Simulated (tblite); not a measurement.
Geometry relaxation of C$_{3}$H$_{10}$N$_{3}$Si (part 1 of 3)

The run: geometry relaxation of C$_{3}$H$_{10}$N$_{3}$Si, multiplicity 2. Method and program: GFN2-xTB geometry optimisation, gas phase (tblite 0.8.0).

It belongs to a series of runs on one base structure; here: H removed from N.

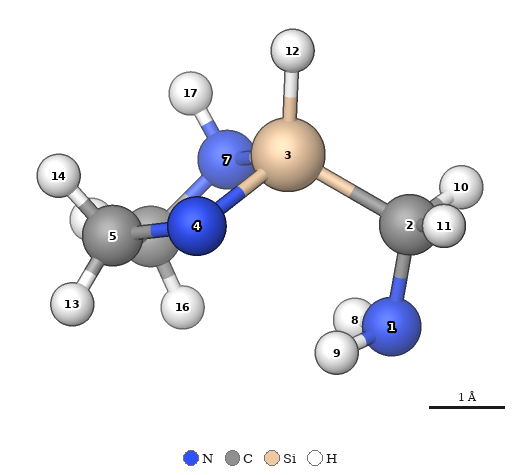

**Figure 1.** The starting structure (ball-and-stick view, seen at a tilt; atoms are numbered from 1 in the order of the input).

Input file:
```
{"job": {"kind": "relax", "xc": "GFN2-xTB", "basis": "xTB"}, "charge": 0, "multiplicity": 2}
N     -2.131800     0.588200    -0.653300
C     -1.928300     0.859000     0.777800
Si    -0.135500     0.452600     1.251500
N      0.990300     1.203100     0.087800
C      1.822900     0.106600    -0.439800
C      1.009900    -1.192100    -0.467800
N      0.279400    -1.168900     0.802900
H     -1.841300    -0.376700    -0.792000
H     -1.375900     1.099300    -1.124800
H     -2.621600     0.242100     1.377000
H     -2.146400     1.904600     0.992500
H      0.244100     0.672700     2.659200
H      2.159900     0.339100    -1.453900
H      2.737400    -0.029300     0.153400
H      1.657500    -2.063600    -0.541200
H      0.313400    -1.209400    -1.298500
H      0.959100    -1.415400     1.524900
```

The first line tells a small driver script what to run in tblite; the rest is the geometry in Å.

Launched with:
```bash
OMP_NUM_THREADS=1 python <driver script> task.json out
```

The program's output:
```
step      E/eV     max force
  0    -596.93024    2.431
  1    -597.13348    1.333
  2    -597.23052    0.891
  3    -597.27031    0.764
  4    -597.35795    0.479
  5    -597.37792    0.427
  6    -597.41903    0.412
  7    -597.45022    0.600
  8    -597.48519    0.493
  9    -597.50383    0.302
 10    -597.51657    0.326
 11    -597.52711    0.267
 12    -597.53370    0.192
 13    -597.53761    0.136
 14    -597.54112    0.132
 15    -597.54468    0.137
 16    -597.54783    0.141
 17    -597.55038    0.101
 18    -597.55223    0.119
 19    -597.55395    0.112
 20    -597.55580    0.146
 21    -597.55771    0.167
 22    -597.55974    0.155
 23    -597.56174    0.109
 24    -597.56347    0.099
 25    -597.56506    0.139
 26    -597.56676    0.170
 27    -597.56852    0.163
 28    -597.57010    0.116
 29    -597.57124    0.080
 30    -597.57205    0.086
 31    -597.57298    0.107
 32    -597.57425    0.112
 33    -597.57575    0.105
 34    -597.57736    0.126
 35    -597.57917    0.142
 36    -597.58124    0.162
 37    -597.58345    0.146
 38    -597.58559    0.154
 39    -597.58782    0.145
 40    -597.59062    0.228
 41    -597.59549    0.270
 42    -597.60312    0.244
 43    -597.60823    0.207
 44    -597.58742    1.004
 45    -597.61296    0.195
 46    -597.61513    0.145
 47    -597.61978    0.310
 48    -597.62261    0.242
 49    -597.62736    0.229
 50    -597.63089    0.267
 51    -597.63844    0.244
 52    -597.64658    0.269
 53    -597.65205    0.527
 54    -597.65490    0.467
 55    -597.66268    0.145
 56    -597.66519    0.129
 57    -597.66815    0.111
 58    -597.67114    0.138
 59    -597.67465    0.132
 60    -597.67760    0.104
 61    -597.67935    0.119
 62    -597.68077    0.092
 63    -597.68212    0.097
 64    -597.68335    0.100
 65    -597.68440    0.082
 66    -597.68522    0.057
 67    -597.68586    0.065
 68    -597.68645    0.061
 69    -597.68699    0.056
 70    -597.68738    0.053
 71    -597.68765    0.029
 72    -597.68783    0.026
 73    -597.68797    0.031
 74    -597.68807    0.031
 75    -597.68818    0.024
 76    -597.68828    0.026
 77    -597.68841    0.030
 78    -597.68855    0.029
 79    -597.68869    0.033
 80    -597.68882    0.028
 81    -597.68896    0.034
 82    -597.68912    0.033
 83    -597.68931    0.029
 84    -597.68952    0.036
 85    -597.68974    0.037
 86    -597.68992    0.029
 87    -597.69005    0.022
 88    -597.69016    0.020
 89    -597.69026    0.019
 90    -597.69035    0.021
 91    -597.69045    0.023
 92    -597.69056    0.023
 93    -597.69068    0.022
 94    -597.69079    0.020
 95    -597.69086    0.014
 96    -597.69088    0.012
 97    -597.69091    0.013
 98    -597.69094    0.015
 99    -597.69099    0.017
100    -597.69104    0.016
101    -597.69108    0.016
102    -597.69112    0.017
103    -597.69117    0.016
104    -597.69123    0.015
105    -597.69130    0.018
106    -597.69135    0.021
107    -597.69141    0.021
108    -597.69151    0.025
109    -597.69163    0.026
110    -597.69177    0.025
111    -597.69187    0.023
112    -597.69196    0.020
113    -597.69203    0.020
114    -597.69210    0.017
115    -597.69215    0.014
116    -597.69218    0.011
117    -597.69222    0.016
118    -597.69229    0.020
119    -597.69238    0.019
120    -597.69247    0.022
121    -597.69253    0.021
122    -597.69256    0.017
123    -597.69259    0.013
124    -597.69262    0.011
125    -597.69266    0.014
126    -597.69269    0.018
127    -597.69273    0.018
128    -597.69276    0.015
129    -597.69279    0.012
130    -597.69282    0.012
131    -597.69286    0.015
132    -597.69291    0.014
133    -597.69295    0.012
134    -597.69297    0.011
135    -597.69299    0.010
```

Trajectory as extended XYZ (Å, eV, eV/Å), 28 of the 136 frames kept, from step=0 to step=135:
```
17
Properties=species:S:1:pos:R:3:forces:R:3 step=0 energy=-596.93024
N    -2.1318    0.5882   -0.6533    1.0260   0.1020   0.6620
C    -1.9283    0.8590    0.7778   -0.7200  -0.2420  -0.3060
Si   -0.1355    0.4526    1.2515    1.7450   1.4940  -0.7950
N     0.9903    1.2031    0.0878    0.1550  -1.8590   0.6630
C     1.8229    0.1066   -0.4398   -0.6090   1.2260  -0.6420
C     1.0099   -1.1921   -0.4678    0.0810   0.3560   1.0550
N     0.2794   -1.1689    0.8029    0.3830  -1.2690   0.3740
H    -1.8413   -0.3767   -0.7920   -0.5180  -0.2060  -0.1050
H    -1.3759    1.0993   -1.1248   -0.6250   0.2090  -0.1400
H    -2.6216    0.2421    1.3770    0.2360   0.2420  -0.3460
H    -2.1464    1.9046    0.9925    0.0310  -0.0720  -0.1050
H     0.2441    0.6727    2.6592   -0.3230   0.0700  -0.2250
H     2.1599    0.3391   -1.4539    0.0050   0.3800  -0.0430
H     2.7374   -0.0293    0.1534   -0.3010   0.1260   0.2290
H     1.6575   -2.0636   -0.5412   -0.0350  -0.0970   0.0620
H     0.3134   -1.2094   -1.2985   -0.1760   0.1250  -0.0770
H     0.9591   -1.4154    1.5249   -0.3540  -0.5860  -0.2620
17
Properties=species:S:1:pos:R:3:forces:R:3 step=5 energy=-597.37792
N    -2.0737    0.5754   -0.6178   -0.2730   0.0240  -0.1030
C    -1.9014    0.8545    0.7720    0.1480  -0.0710  -0.0920
Si   -0.0246    0.4914    1.2270   -0.0610  -0.0530  -0.0820
N     1.0534    1.1769    0.1119   -0.1650   0.0270   0.1460
C     1.8089    0.1297   -0.4821   -0.0450   0.2140   0.0990
C     1.0076   -1.1940   -0.4199    0.1070   0.0940  -0.0470
N     0.2809   -1.2210    0.8399    0.2880   0.2660  -0.0480
H    -1.9152   -0.4092   -0.8059   -0.0410   0.1440  -0.0560
H    -1.4406    1.1493   -1.1636   -0.1370  -0.1040  -0.1100
H    -2.5974    0.2416    1.3478    0.2700  -0.0320   0.0140
H    -2.1370    1.8997    0.9717    0.1900  -0.0490  -0.0390
H     0.1917    0.7016    2.6405   -0.0670   0.1680   0.2420
H     2.1516    0.4119   -1.4843   -0.1050  -0.0840   0.0620
H     2.6842   -0.0005    0.1613    0.2960  -0.0430  -0.0660
H     1.6560   -2.0608   -0.5271    0.0560  -0.0900   0.0250
H     0.3099   -1.1903   -1.2557   -0.2300  -0.0570  -0.0010
H     0.9385   -1.5442    1.5400   -0.2320  -0.3530   0.0590
17
Properties=species:S:1:pos:R:3:forces:R:3 step=10 energy=-597.51657
N    -2.1257    0.5814   -0.6365    0.0160  -0.0270  -0.0680
C    -1.8379    0.8409    0.7325    0.0080   0.0150   0.0520
Si    0.0186    0.4913    1.2639    0.0280  -0.1410  -0.0340
N     1.0694    1.2011    0.1483    0.0400  -0.0400   0.0060
C     1.8184    0.1694   -0.4762   -0.0150  -0.1910  -0.0290
C     1.0355   -1.1745   -0.4079   -0.0510  -0.0110   0.1640
N     0.3505   -1.1957    0.8698   -0.3140  -0.0160   0.0870
H    -1.9862   -0.3977   -0.8469   -0.0330  -0.0440  -0.1010
H    -1.5425    1.1498   -1.2383   -0.0640  -0.0070  -0.0780
H    -2.4848    0.2191    1.3450    0.0110  -0.0440   0.0960
H    -2.0541    1.8824    0.9472    0.0630   0.0920   0.0510
H     0.1235    0.7790    2.6810   -0.0050   0.0270   0.0970
H     2.1083    0.4486   -1.4914   -0.0270   0.0140  -0.0370
H     2.7297    0.0193    0.1208    0.0890   0.0770  -0.1170
H     1.6686   -2.0573   -0.5188    0.0680   0.1540  -0.0950
H     0.2669   -1.1930   -1.1963    0.2410   0.0590   0.0590
H     0.8349   -1.7519    1.5595   -0.0540   0.0830  -0.0540
17
Properties=species:S:1:pos:R:3:forces:R:3 step=15 energy=-597.54468
N    -2.1305    0.5767   -0.6395   -0.0100   0.0040   0.0570
C    -1.8255    0.8395    0.7293   -0.0560  -0.0040  -0.0600
Si    0.0234    0.4811    1.2738    0.0350   0.0540   0.1160
N     1.0801    1.1925    0.1647    0.0350  -0.0330   0.0940
C     1.8209    0.1599   -0.4711    0.0470   0.0820   0.0390
C     1.0367   -1.1746   -0.3839    0.0570   0.0120  -0.0780
N     0.3112   -1.2093    0.8752    0.0700  -0.0130  -0.1150
H    -2.0064   -0.4009   -0.8726   -0.0140   0.0120   0.0390
H    -1.5765    1.1486   -1.2652   -0.0320   0.0180   0.0240
H    -2.4591    0.2151    1.3585    0.0060   0.0510  -0.0260
H    -2.0245    1.8868    0.9507    0.0170  -0.0590  -0.0280
H     0.1110    0.7947    2.6988   -0.0030  -0.0480  -0.1280
H     2.0840    0.4438   -1.4962   -0.0970  -0.0530   0.0100
H     2.7628    0.0380    0.0854    0.0010   0.0100  -0.0370
H     1.6907   -2.0346   -0.5240    0.0040  -0.0450   0.1070
H     0.2966   -1.1796   -1.1890   -0.0030  -0.0110  -0.0700
H     0.7980   -1.7657    1.5609   -0.0580   0.0240   0.0560
17
Properties=species:S:1:pos:R:3:forces:R:3 step=20 energy=-597.55580
N    -2.1393    0.5739   -0.6374   -0.0400   0.0040  -0.0080
C    -1.8189    0.8368    0.7221    0.0240   0.0140   0.0490
Si    0.0311    0.4723    1.2826   -0.0880   0.0440  -0.1080
N     1.1053    1.1906    0.2014    0.0500   0.0190  -0.0140
C     1.8280    0.1651   -0.4645   -0.0090  -0.0030  -0.0210
C     1.0517   -1.1730   -0.3838   -0.0120  -0.0360   0.0460
N     0.3038   -1.2114    0.8615   -0.0380   0.0200   0.0160
H    -2.0245   -0.4027   -0.8749    0.0180  -0.0030   0.0170
H    -1.6092    1.1553   -1.2737    0.0000  -0.0080   0.0080
H    -2.4483    0.2223    1.3613   -0.0410  -0.0040   0.0060
H    -2.0041    1.8835    0.9434   -0.0150   0.0480  -0.0110
H     0.1020    0.7935    2.6943    0.0060  -0.0210   0.0940
H     2.0418    0.4378   -1.5017    0.0080   0.0850  -0.0210
H     2.7883    0.0526    0.0563    0.0460  -0.0150  -0.0250
H     1.7069   -2.0355   -0.4969    0.0180  -0.0270   0.0150
H     0.3219   -1.1778   -1.2019    0.0600  -0.0670  -0.0020
H     0.7564   -1.7711    1.5675    0.0140  -0.0490  -0.0410
17
Properties=species:S:1:pos:R:3:forces:R:3 step=25 energy=-597.56506
N    -2.1603    0.5739   -0.6325    0.0450  -0.0020   0.0120
C    -1.8272    0.8453    0.7258   -0.0150   0.0360  -0.0060
Si    0.0190    0.4814    1.2735    0.0890  -0.0820   0.0690
N     1.1427    1.1873    0.2323   -0.0580  -0.0110  -0.0190
C     1.8376    0.1671   -0.4660   -0.0080  -0.0160  -0.0030
C     1.0684   -1.1810   -0.3764    0.0220   0.0110  -0.0370
N     0.2871   -1.2050    0.8475    0.0280  -0.0080  -0.0190
H    -2.0272   -0.4027   -0.8627   -0.0010  -0.0010   0.0040
H    -1.6330    1.1561   -1.2707   -0.0110  -0.0110  -0.0200
H    -2.4621    0.2357    1.3668   -0.0010   0.0610   0.0220
H    -2.0006    1.8971    0.9340   -0.0730   0.0220   0.0250
H     0.0996    0.7707    2.7000   -0.0210  -0.0100  -0.0480
H     2.0072    0.4628   -1.5079    0.0440   0.0150   0.0420
H     2.8208    0.0573    0.0148   -0.0130  -0.0080  -0.0530
H     1.7262   -2.0467   -0.4569    0.0510   0.0430   0.0380
H     0.3715   -1.2104   -1.2213   -0.0240  -0.0410   0.0040
H     0.7233   -1.7770    1.5550   -0.0530   0.0030  -0.0110
17
Properties=species:S:1:pos:R:3:forces:R:3 step=30 energy=-597.57205
N    -2.1678    0.5737   -0.6240   -0.0020   0.0080   0.0130
C    -1.8286    0.8630    0.7294    0.0030   0.0030   0.0010
Si    0.0239    0.4725    1.2776   -0.0680   0.0520  -0.0090
N     1.1615    1.1805    0.2545   -0.0180  -0.0150  -0.0050
C     1.8431    0.1700   -0.4700   -0.0080   0.0240  -0.0130
C     1.0895   -1.1875   -0.3760    0.0110  -0.0060   0.0000
N     0.2793   -1.2047    0.8297   -0.0110  -0.0110  -0.0170
H    -2.0342   -0.4036   -0.8512    0.0150   0.0060   0.0410
H    -1.6628    1.1550   -1.2801    0.0240   0.0040   0.0100
H    -2.4670    0.2659    1.3796    0.0250   0.0140   0.0100
H    -2.0132    1.9158    0.9305    0.0330  -0.0090  -0.0160
H     0.0869    0.7526    2.7037    0.0010  -0.0050   0.0120
H     1.9869    0.4924   -1.5069   -0.0180  -0.0400  -0.0460
H     2.8485    0.0611   -0.0379   -0.0440   0.0140   0.0570
H     1.7659   -2.0410   -0.4117    0.0520   0.0230  -0.0240
H     0.4098   -1.2538   -1.2336    0.0280  -0.0210  -0.0090
H     0.6712   -1.7999    1.5419   -0.0230  -0.0390  -0.0050
17
Properties=species:S:1:pos:R:3:forces:R:3 step=35 energy=-597.57917
N    -2.1754    0.5784   -0.6123   -0.0120  -0.0170   0.0090
C    -1.8326    0.8873    0.7362    0.0160   0.0050   0.0250
Si    0.0080    0.4684    1.2756    0.1200  -0.0710  -0.0290
N     1.1591    1.1719    0.2644   -0.0410   0.0960  -0.0790
C     1.8367    0.1775   -0.4810   -0.0370  -0.0200   0.0310
C     1.1169   -1.1969   -0.3781   -0.0190  -0.0110   0.0180
N     0.2679   -1.2051    0.8021   -0.0050   0.0010   0.0110
H    -2.0254   -0.4022   -0.8118    0.0040  -0.0080  -0.0350
H    -1.6710    1.1520   -1.2776    0.0040  -0.0360   0.0430
H    -2.4677    0.3070    1.4033   -0.0440  -0.0210  -0.0160
H    -2.0150    1.9414    0.9218    0.0590   0.0590   0.0030
H     0.0770    0.7264    2.7082    0.0060  -0.0060  -0.0250
H     1.9619    0.4973   -1.5240   -0.0180  -0.0040   0.0700
H     2.8455    0.0748   -0.0567    0.0040   0.0680   0.0050
H     1.8370   -2.0162   -0.3764   -0.0430  -0.0220   0.0390
H     0.4685   -1.3166   -1.2543    0.0340   0.0020  -0.0220
H     0.6016   -1.8332    1.5163   -0.0300  -0.0140  -0.0490
17
Properties=species:S:1:pos:R:3:forces:R:3 step=40 energy=-597.59062
N    -2.1908    0.5776   -0.5858    0.0730  -0.0080   0.0390
C    -1.8269    0.9198    0.7504   -0.0120  -0.0450  -0.0200
Si    0.0185    0.4496    1.2695   -0.1690   0.1150   0.1020
N     1.1403    1.1861    0.2540   -0.0790  -0.1330   0.0040
C     1.8223    0.1897   -0.4872    0.0630   0.0320  -0.0460
C     1.1571   -1.2112   -0.3721    0.0350  -0.0150  -0.0300
N     0.2507   -1.2087    0.7643    0.0400  -0.0550   0.0180
H    -2.0222   -0.4043   -0.7695   -0.0390   0.0050   0.0070
H    -1.6924    1.1380   -1.2649    0.0140   0.0190  -0.0220
H    -2.4722    0.3633    1.4313    0.0250   0.0870   0.0060
H    -1.9731    1.9889    0.9061    0.0490  -0.1390   0.0100
H     0.0617    0.6896    2.7073    0.0530  -0.0250  -0.0250
H     1.9071    0.5034   -1.5321    0.0520   0.0160  -0.0670
H     2.8450    0.1326   -0.0861   -0.0180   0.0340  -0.0260
H     1.9218   -1.9890   -0.3009   -0.0850  -0.0030   0.0780
H     0.5755   -1.4054   -1.2872    0.0380   0.0440   0.1130
H     0.4707   -1.9080    1.4585   -0.0410   0.0720  -0.1410
17
Properties=species:S:1:pos:R:3:forces:R:3 step=45 energy=-597.61296
N    -2.1986    0.5734   -0.5476   -0.0780   0.0140  -0.0330
C    -1.8261    0.9543    0.7750    0.0140  -0.0230  -0.0130
Si   -0.0104    0.4249    1.2669    0.0990  -0.0440  -0.0190
N     1.0963    1.1662    0.2399    0.0400   0.0850   0.0500
C     1.8132    0.2051   -0.5099   -0.0580   0.0200   0.0010
C     1.2254   -1.2281   -0.3607    0.0080   0.0030   0.0760
N     0.2212   -1.2056    0.6905   -0.0460   0.1440  -0.1230
H    -2.0221   -0.4123   -0.7032   -0.0350   0.0180  -0.0150
H    -1.7113    1.1220   -1.2445    0.0300  -0.0310  -0.0030
H    -2.4976    0.4731    1.4831   -0.0240  -0.0170   0.0170
H    -1.9087    2.0308    0.8914   -0.0220   0.0030  -0.0170
H     0.0681    0.6164    2.7098    0.0600   0.0000   0.0160
H     1.8434    0.5213   -1.5598    0.0290  -0.0430  -0.0130
H     2.8521    0.2262   -0.1478   -0.0540  -0.0370  -0.0250
H     2.0122   -1.9539   -0.1498    0.0770  -0.0090   0.0680
H     0.7598   -1.5277   -1.3108   -0.0560   0.0430   0.0700
H     0.2761   -1.9742    1.3332    0.0180  -0.1260  -0.0370
17
Properties=species:S:1:pos:R:3:forces:R:3 step=50 energy=-597.63089
N    -2.2292    0.5744   -0.5236    0.0620  -0.0190   0.0890
C    -1.8213    0.9718    0.7885   -0.0150   0.0540   0.0050
Si   -0.0126    0.3970    1.2689   -0.0150   0.0870   0.0240
N     1.0859    1.1666    0.2508    0.0230  -0.0440   0.0050
C     1.7985    0.2232   -0.5249    0.0630  -0.0540   0.0470
C     1.2884   -1.2358   -0.3269   -0.0530  -0.0240  -0.0790
N     0.1864   -1.2020    0.6186    0.0970  -0.0240   0.0090
H    -2.0525   -0.4148   -0.6630   -0.0840   0.0070  -0.0130
H    -1.7327    1.0985   -1.2345   -0.0020  -0.0160   0.0250
H    -2.5108    0.5582    1.5260    0.0570  -0.0440  -0.0870
H    -1.8463    2.0549    0.8705   -0.0490   0.0030  -0.0110
H     0.0960    0.5596    2.7199    0.0370  -0.0120  -0.0910
H     1.7836    0.5201   -1.5857   -0.0950  -0.0490   0.1190
H     2.8516    0.2977   -0.2204    0.0170  -0.0560   0.0220
H     2.0939   -1.9102    0.0067   -0.1290   0.2280  -0.0530
H     0.9097   -1.6101   -1.2902    0.0910  -0.0620   0.0650
H     0.1042   -2.0372    1.1749   -0.0050   0.0250  -0.0740
17
Properties=species:S:1:pos:R:3:forces:R:3 step=55 energy=-597.66268
N    -2.2633    0.5751   -0.4894    0.0290   0.0730  -0.0260
C    -1.8229    0.9983    0.8041    0.0470  -0.0040   0.0270
Si   -0.0178    0.3796    1.2625   -0.0640  -0.0420  -0.0090
N     1.1350    1.1470    0.3056    0.0150   0.1020  -0.0250
C     1.8067    0.2262   -0.5272   -0.0450  -0.0640   0.0680
C     1.3475   -1.2366   -0.2922   -0.0560   0.0650   0.0430
N     0.1519   -1.1852    0.5252   -0.0240  -0.0570  -0.0280
H    -2.1302   -0.4203   -0.6234   -0.0340  -0.0310   0.0600
H    -1.7658    1.0701   -1.2189    0.0120  -0.0100  -0.0260
H    -2.5259    0.6314    1.5533    0.1180  -0.0350  -0.0170
H    -1.8176    2.0850    0.8424   -0.0310  -0.0320   0.0380
H     0.1577    0.4812    2.7123   -0.0490   0.0150  -0.0630
H     1.6722    0.5117   -1.5783   -0.0680   0.0510  -0.0210
H     2.8808    0.3349   -0.3321    0.0290  -0.0560   0.0120
H     2.1489   -1.8002    0.1989    0.0110  -0.0470  -0.0040
H     1.1134   -1.7203   -1.2485    0.0650  -0.0520   0.0290
H    -0.0777   -2.0660    0.9614    0.0440   0.1250  -0.0580
17
Properties=species:S:1:pos:R:3:forces:R:3 step=60 energy=-597.67760
N    -2.2788    0.5835   -0.4781   -0.0240   0.0310   0.0250
C    -1.8091    1.0059    0.8059   -0.0900   0.0500  -0.0120
Si   -0.0187    0.3716    1.2460    0.0030  -0.0020  -0.0210
N     1.1736    1.1459    0.3437    0.0460   0.0000  -0.0290
C     1.8100    0.2280   -0.5215    0.0570   0.0000  -0.0310
C     1.3767   -1.2322   -0.2607    0.0340  -0.0160  -0.0300
N     0.1247   -1.1682    0.4581    0.0050  -0.0730  -0.0740
H    -2.1977   -0.4201   -0.5904    0.0090   0.0170  -0.0110
H    -1.7819    1.0521   -1.2252    0.0280  -0.0550   0.0010
H    -2.5000    0.6462    1.5672    0.0530  -0.0550   0.0110
H    -1.8093    2.0913    0.8410    0.0310   0.0190   0.0430
H     0.1794    0.4449    2.6891   -0.0680   0.0090   0.0670
H     1.5872    0.5193   -1.5584    0.0240  -0.0180   0.0040
H     2.8975    0.3318   -0.4015   -0.0660   0.0340  -0.0250
H     2.1605   -1.7489    0.3087   -0.0170   0.0130   0.1010
H     1.2436   -1.7813   -1.1989   -0.0260   0.0040  -0.0570
H    -0.1649   -2.0578    0.8307    0.0010   0.0410   0.0380
```

The GFN2-xTB geometry optimisation behind this (17 atoms in its input) took 1 s of wall time on one thread of Arm Neoverse V1, with a peak memory of 0.18 GiB. The host was shared with other jobs.
